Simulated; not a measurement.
Geometry relaxation, with input and output: GaSbSi (part 1 of 3)

GaSbSi (slab, 3 atoms in the cell), computed with DFT PBE+D3(BJ), scalar-relativistic, plane waves, PAW, PAW set soft_1, spin-polarised.

The input holds or restrains some coordinates. Forces given for the steps count only the free coordinates.

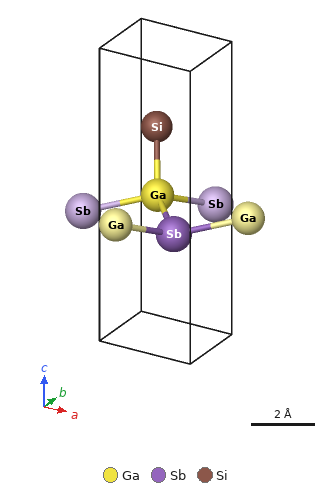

*The starting structure (ball-and-stick view of the cell of the calculation, with the vacuum cut short, seen slightly off an axis; neighbours outside the cell are drawn fainter). An atom can appear more than once, as a periodic image.*

Near neighbours in the periodic cell (some may lie outside the picture): Ga has 3 Sb at 2.61 Å and 1 Si at 2.34 Å; Sb has 3 Ga at 2.61 Å; Si has 1 Ga at 2.34 Å.

## Input
```yaml
crystal:
  lattice:
    - [4.3491655393, 0.0, 0.0]
    - [-2.1745827696, 3.7664878423, 0.0]
    - [0.0, 0.0, 16.2051452598]
  atoms:
    - { symbol: Ga, position: [0.3333333333, 0.6666666667, 0.2903488481] }
    - { symbol: Sb, position: [0.6666666667, 0.3333333333, 0.2468351833] }
    - { symbol: Si, position: [1.2222222222, 0.8888888889, 0.4112115963], spin: 2.0 }
basis:
  ecutwfc: 420
kpoints:
  mp_grid: { grid: [6, 6, 1] }
hamiltonian:
  xc: pbe
  pseudopotentials: { kind: paw, paw: { folder: soft_1 } }
  dispersion: d3bj
scf:
  occupations: { method: gaussian, width: 0.05 }
output:
  forces: true
  eigenvalues: true
  populations: true
  write_density: true
  write_potential: true
  elf: true
  volumetric_format: npy
magnetization:
  spin_polarized: true
relax:
  adjacent_minimum: "off"
  f_tol: 0.025
  max_steps: 16
  constraints: [{ sites: [0, 1] }, { sites: [2], fix: xy }]
efield:
  axis: 3
  dipole_correction: true
  ramp_width: 0.04
```

Run as:
```bash
dft run input.yaml --threads 1 --pin off --max-ram 3072MiB --backend cpu --events-out ev --progress --plain --runs-dir out
```

## Output
```
Engine: dft, x86_64-unknown-linux-gnu
Pseudopotentials: kind: paw
Pseudopotential: Ga, paw, valence charge 13, recommended cutoff 420 eV (normal), [file]
Pseudopotential: Sb, paw, valence charge 15, recommended cutoff 420 eV (normal), [file]
Pseudopotential: Si, paw, valence charge 4, recommended cutoff 420 eV (normal), [file]
Functional definition: PBE
  parameter kappa = 0.804
  parameter beta = 0.06672455060314922
  exchange = pbe_x(kappa = kappa, mu = beta*pi^2/3)
  correlation = pbe_c(beta = beta)
Crystal: 3 atoms, lattice volume = 265.458 Å³
Basis set: ecut = 420 eV, 5209 PW (Γ), exchange–correlation on 60×60×240 points (8 copies of the dense FFT grid, shifted against one another)
Bands: 21, of which v1, the nominal top of the filled ones, is band 16 counted from 1 (15 counted from 0)
Symmetry: 1 space group operations
k-points: 20 of 36 (time reversal used)
Non-local potential: Ga, projectors of the file, l = 0: 2, l = 1: 2, l = 2: 3, l = 3: 1
Non-local potential: Sb, projectors of the file, l = 0: 2, l = 1: 2, l = 2: 2, l = 3: 1
Non-local potential: Si, projectors of the file, l = 0: 2, l = 1: 2, l = 2: 1
PAW form: soft (Blöchl's): semilocal exchange-correlation on the pseudo side does not see the compensation charge
PAW one-centre angular grid: Ga, 590 points (default); XC on 64 Gauss nodes
PAW one-centre angular grid: Sb, 590 points (default); XC on 64 Gauss nodes
PAW one-centre angular grid: Si, 110 points (default); XC on 64 Gauss nodes
Initial density: superposition of atomic densities (neutral atoms: chi_scale 0, normalization atom)
Starting moments: Σ|m| = 2 μB on 1 of 3 sites
Initial wavefunctions: pseudopotential atomic-orbital guess
Functional: x = pbe(κ = 0.804, μ = 0.2195149727645171), c = pbe(β = 0.06672455060314922)
iter 1 solved again at ethr=2.55e-3 eV; its pass at ethr=3.10e-3 eV (dr2=8.17e-1 eV) is discarded
SCF iter   1: F=—  HF=-10900.974188 eV  |F-HF|=—  |Δ(HF+E_count)|=         —  Δρ=1.10e-2 (↑1.10e-2 ↓1.10e-2)  dr2=8.42e-1  dr2_m=1.68e-1  M=0.660 μB ∫|m|=0.902 μB  β_m=0.30  ethr=2.55e-3  p=-0.000 e·Å  D=-3.18e-6 V/Å  ΔV_dip=0.00 eV  dr2_dipole=3.40e-3  V_vac-E_F(+/−)=5.27/5.27 eV  ⟨swp⟩=1.0  Hψ=6101  notcnv=0
efield: sawtooth ramp at fractional position 0.8090 (placed from the atoms, in the widest stretch of the axis that holds none; the zero of the levels goes with the place), width 0.0400; the density the first Hamiltonian is built on has a dipole p = -0.000 e·Å; the dipole correction subtracts the counter field D = -3.18e-6 V/Å, which shifts the + side's vacuum level by +0.00 eV against the − side's; the planar-averaged density in the ramp window peaks in size at 3.3e-6 e/Å³
preconditioner: auto → LDOS  [metal: Δε(μ)=0.040 eV  Ē_g=11.987 eV  σ=0.050 eV  W_gap=0.42  n_scr=38 (ndim 8)  ℏωp=10.7 eV  f_vac=0.589  D(μ)=2.59/eV (n_scr^D=6)]
spin=Collinear: LDOS preconditioning applied to the charge; magnetization (m = ρ↑ − ρ↓) channel mixes plain (no charge-response kernel on spin).
SCF iter   2: F=—  HF=-10901.013354 eV  |F-HF|=—  |Δ(HF+E_count)|=   3.92e-2  Δρ=8.74e-3 (↑8.74e-3 ↓8.30e-3)  dr2=4.74e-1  dr2_m=1.07e-1  M=0.532 μB ∫|m|=0.755 μB  β_m=0.30  ethr=2.55e-3  p=-0.016 e·Å  D=-1.08e-2 V/Å  ΔV_dip=0.17 eV  dr2_dipole=2.03e-2  V_vac-E_F(+/−)=5.06/4.89 eV  ⟨swp⟩=2.3  Hψ=1044  notcnv=0  κ⁻¹=1.0e0(r=1)
SCF iter   3: F=—  HF=-10901.052031 eV  |F-HF|=—  |Δ(HF+E_count)|=   3.87e-2  Δρ=6.37e-3 (↑6.37e-3 ↓5.49e-3)  dr2=2.03e-1  dr2_m=6.69e-2  M=0.444 μB ∫|m|=0.640 μB  β_m=0.30  ethr=1.48e-3  p=-0.031 e·Å  D=-2.09e-2 V/Å  ΔV_dip=0.34 eV  dr2_dipole=3.79e-2  V_vac-E_F(+/−)=4.78/4.44 eV  ⟨swp⟩=3.4  Hψ=1242  notcnv=0  κ⁻¹=3.1e-2(r=2)
SCF iter   4: F=—  HF=-10901.110167 eV  |F-HF|=—  |Δ(HF+E_count)|=   5.81e-2  Δρ=4.55e-3 (↑4.55e-3 ↓4.13e-3)  dr2=4.35e-2  dr2_m=4.28e-2  M=0.346 μB ∫|m|=0.550 μB  β_m=0.30  ethr=6.34e-4  p=-0.020 e·Å  D=-1.35e-2 V/Å  ΔV_dip=0.22 eV  dr2_dipole=4.37e-3  V_vac-E_F(+/−)=4.55/4.34 eV  ⟨swp⟩=2.9  Hψ=1379  notcnv=0  defer=18  κ⁻¹=3.5e-3(r=3)
SCF iter   5: F=—  HF=-10901.147073 eV  |F-HF|=—  |Δ(HF+E_count)|=   3.69e-2  Δρ=3.70e-3 (↑3.70e-3 ↓3.18e-3)  dr2=1.35e-2  dr2_m=2.66e-2  M=0.294 μB ∫|m|=0.483 μB  β_m=0.30  ethr=1.36e-4  p=-0.018 e·Å  D=-1.26e-2 V/Å  ΔV_dip=0.20 eV  dr2_dipole=1.46e-3  V_vac-E_F(+/−)=4.39/4.19 eV  ⟨swp⟩=2.5  Hψ=1229  notcnv=0  defer=26  κ⁻¹=3.4e-3(r=4)
SCF iter   6: F=—  HF=-10901.174621 eV  |F-HF|=—  |Δ(HF+E_count)|=   2.75e-2  Δρ=2.73e-3 (↑2.73e-3 ↓2.59e-3)  dr2=2.65e-3  dr2_m=1.69e-2  M=0.246 μB ∫|m|=0.421 μB  β_m=0.30  ethr=4.21e-5  p=-0.012 e·Å  D=-8.25e-3 V/Å  ΔV_dip=0.13 eV  dr2_dipole=1.75e-4  V_vac-E_F(+/−)=4.33/4.20 eV  ⟨swp⟩=2.0  Hψ=1450  notcnv=0  defer=26  κ⁻¹=1.2e-3(r=5)
SCF iter   7: F=—  HF=-10901.192139 eV  |F-HF|=—  |Δ(HF+E_count)|=   1.75e-2  Δρ=2.12e-3 (↑2.12e-3 ↓2.06e-3)  dr2=8.92e-4  dr2_m=1.04e-2  M=0.225 μB ∫|m|=0.376 μB  β_m=0.30  ethr=8.29e-6  p=-0.010 e·Å  D=-7.16e-3 V/Å  ΔV_dip=0.12 eV  dr2_dipole=2.84e-6  V_vac-E_F(+/−)=4.29/4.18 eV  ⟨swp⟩=2.0  Hψ=1259  notcnv=0  defer=26  κ⁻¹=3.1e-4(r=6)
SCF iter   8: F=—  HF=-10901.203196 eV  |F-HF|=—  |Δ(HF+E_count)|=   1.11e-2  Δρ=1.62e-3 (↑1.62e-3 ↓1.57e-3)  dr2=1.64e-4  dr2_m=6.17e-3  M=0.221 μB ∫|m|=0.343 μB  β_m=0.61  ethr=2.79e-6  p=-0.010 e·Å  D=-7.12e-3 V/Å  ΔV_dip=0.12 eV  dr2_dipole=7.22e-7  V_vac-E_F(+/−)=4.26/4.14 eV  ⟨swp⟩=2.5  Hψ=1252  notcnv=0  defer=26
Mixer restart at iter 8: flushing history
spin-set hold released at iteration 8 (site moments contracting): the magnetisation degrees of freedom join the quasi-Newton model from the next iteration; the mixer history was flushed
SCF iter   9: F=—  HF=-10901.215378 eV  |F-HF|=—  |Δ(HF+E_count)|=   1.22e-2  Δρ=9.51e-4 (↑9.51e-4 ↓8.63e-4)  dr2=1.88e-4  dr2_m=1.98e-3  M=0.208 μB ∫|m|=0.288 μB  β_m=0.51  ethr=5.13e-7  p=-0.011 e·Å  D=-7.30e-3 V/Å  ΔV_dip=0.12 eV  dr2_dipole=6.91e-6  V_vac-E_F(+/−)=4.23/4.11 eV  ⟨swp⟩=3.6  Hψ=1447  notcnv=0  defer=26
density mixer auto → msr1: a metal under ldos (density of states about μ 0.79 of a free-electron gas's, 38 screened modes)
SCF iter  10: F=—  HF=-10901.222130 eV  |F-HF|=—  |Δ(HF+E_count)|=   6.75e-3  Δρ=3.28e-4 (↑3.28e-4 ↓2.38e-4)  dr2=2.84e-4  dr2_m=1.75e-4  M=0.150 μB ∫|m|=0.192 μB  β_m=0.76  ethr=5.13e-7  p=-0.011 e·Å  D=-7.44e-3 V/Å  ΔV_dip=0.12 eV  dr2_dipole=2.83e-5  V_vac-E_F(+/−)=4.22/4.10 eV  ⟨swp⟩=3.6  Hψ=1869  notcnv=0  defer=26
SCF iter  11: F=—  HF=-10901.223482 eV  |F-HF|=—  |Δ(HF+E_count)|=   1.35e-3  Δρ=1.56e-4 (↑1.46e-4 ↓1.56e-4)  dr2=5.34e-5  dr2_m=5.06e-5  M=0.110 μB ∫|m|=0.130 μB  β_m=0.83  ethr=5.13e-7  p=-0.011 e·Å  D=-7.38e-3 V/Å  ΔV_dip=0.12 eV  dr2_dipole=1.61e-5  V_vac-E_F(+/−)=4.24/4.12 eV  ⟨swp⟩=3.5  Hψ=1812  notcnv=0  defer=22
SCF iter  12: F=—  HF=-10901.223689 eV  |F-HF|=—  |Δ(HF+E_count)|=   2.07e-4  Δρ=9.07e-5 (↑9.07e-5 ↓8.97e-5)  dr2=9.29e-6  dr2_m=1.72e-5  M=0.107 μB ∫|m|=0.123 μB  β_m=0.92  ethr=4.88e-8  p=-0.012 e·Å  D=-7.90e-3 V/Å  ΔV_dip=0.13 eV  dr2_dipole=1.38e-8  V_vac-E_F(+/−)=4.24/4.11 eV  ⟨swp⟩=17.0  Hψ=8744  notcnv=0
SCF iter  13: F=—  HF=-10901.223790 eV  |F-HF|=—  |Δ(HF+E_count)|=   1.01e-4  Δρ=6.90e-5 (↑6.90e-5 ↓6.55e-5)  dr2=1.07e-5  dr2_m=7.89e-6  M=0.104 μB ∫|m|=0.117 μB  β_m=0.79  ethr=2.90e-8  p=-0.012 e·Å  D=-8.05e-3 V/Å  ΔV_dip=0.13 eV  dr2_dipole=7.95e-8  V_vac-E_F(+/−)=4.25/4.12 eV  ⟨swp⟩=15.3  Hψ=8959  notcnv=0
SCF iter  14: F=—  HF=-10901.223842 eV  |F-HF|=—  |Δ(HF+E_count)|=   5.17e-5  Δρ=3.67e-5 (↑3.67e-5 ↓3.60e-5)  dr2=1.16e-6  dr2_m=3.08e-6  M=0.098 μB ∫|m|=0.109 μB  β_m=0.83  ethr=2.90e-8  p=-0.012 e·Å  D=-8.15e-3 V/Å  ΔV_dip=0.13 eV  dr2_dipole=2.00e-7  V_vac-E_F(+/−)=4.25/4.12 eV  ⟨swp⟩=15.0  Hψ=8785  notcnv=0
SCF iter  15: F=—  HF=-10901.223869 eV  |F-HF|=—  |Δ(HF+E_count)|=   2.70e-5  Δρ=2.20e-5 (↑2.16e-5 ↓2.20e-5)  dr2=5.10e-7  dr2_m=1.11e-6  M=0.093 μB ∫|m|=0.102 μB  β_m=0.91  ethr=3.61e-9  p=-0.012 e·Å  D=-8.26e-3 V/Å  ΔV_dip=0.13 eV  dr2_dipole=7.96e-8  V_vac-E_F(+/−)=4.25/4.12 eV  ⟨swp⟩=14.3  Hψ=7733  notcnv=0
SCF iter  16: F=—  HF=-10901.223880 eV  |F-HF|=—  |Δ(HF+E_count)|=   1.14e-5  Δρ=1.27e-5 (↑1.19e-5 ↓1.27e-5)  dr2=3.30e-7  dr2_m=3.29e-7  M=0.089 μB ∫|m|=0.097 μB  β_m=0.96  ethr=1.59e-9  p=-0.012 e·Å  D=-8.26e-3 V/Å  ΔV_dip=0.13 eV  dr2_dipole=8.72e-10  V_vac-E_F(+/−)=4.25/4.12 eV  ⟨swp⟩=13.8  Hψ=7299  notcnv=0
SCF iter  17: F=—  HF=-10901.223885 eV  |F-HF|=—  |Δ(HF+E_count)|=   4.69e-6  Δρ=5.05e-6 (↑4.74e-6 ↓5.05e-6)  dr2=2.20e-7  dr2_m=4.23e-8  M=0.084 μB ∫|m|=0.092 μB  β_m=0.92  ethr=1.03e-9  p=-0.012 e·Å  D=-8.27e-3 V/Å  ΔV_dip=0.13 eV  dr2_dipole=6.42e-8  V_vac-E_F(+/−)=4.26/4.12 eV  ⟨swp⟩=13.8  Hψ=7235  notcnv=0
SCF iter  18: F=—  HF=-10901.223885 eV  |F-HF|=—  |Δ(HF+E_count)|=   3.90e-7  Δρ=2.67e-6 (↑2.67e-6 ↓2.32e-6)  dr2=1.82e-8  dr2_m=1.35e-8  M=0.083 μB ∫|m|=0.091 μB  β_m=0.95  ethr=6.87e-10  p=-0.012 e·Å  D=-8.26e-3 V/Å  ΔV_dip=0.13 eV  dr2_dipole=2.28e-9  V_vac-E_F(+/−)=4.26/4.12 eV  ⟨swp⟩=11.1  Hψ=6304  notcnv=0
SCF iter  19: F=-10901.223886 eV  HF=-10901.223886 eV  |F-HF|=6.66e-10  |Δ(HF+E_count)|=   1.89e-7  Δρ=9.28e-7 (↑9.08e-7 ↓9.28e-7)  dr2=6.31e-9  dr2_m=1.41e-9  M=0.082 μB ∫|m|=0.089 μB  ethr=5.70e-11  p=-0.012 e·Å  D=-8.25e-3 V/Å  ΔV_dip=0.13 eV  dr2_dipole=6.44e-10  V_vac-E_F(+/−)=4.26/4.12 eV  ⟨swp⟩=11.2  Hψ=6199  notcnv=0
SCF 1 converged in 19 iterations: F = -10901.223886 eV  dr2 = 6.31e-9
  greatest PAW one-centre occupation: 0.995 electrons in one spin orbital (limit 2), on the Sb atom at site 1 (counted from 0), in its partial waves of l = 2
relax step   1: F+E_penalty+E_count = -10901.22388557 eV  Δ(F+E_penalty+E_count) = +0.000e0 eV  max|allowed force component| = 2.222e-1 eV/Å  Δτ_max = 0.0000 Å  (19 SCF iters, dr2 threshold 1.56e-5 eV, accepted)
Initial density: handed on by an earlier stage of this run
Starting moments: Σ|m| = 2 μB on 1 of 3 sites; this step starts from the density that it was given
Initial wavefunctions: those handed on with the density
iter 1 solved again at ethr=3.66e-6 eV; its pass at ethr=3.10e-3 eV (dr2=1.17e-3 eV) is discarded
```

Run time: a run of the PBE+D3(BJ) relaxation behind this (3 atoms in its input) needed 2.7 min of wall time on one thread of Arm Neoverse V2, with a peak memory of 0.56 GiB. The host was shared with other jobs. The program was a development build.
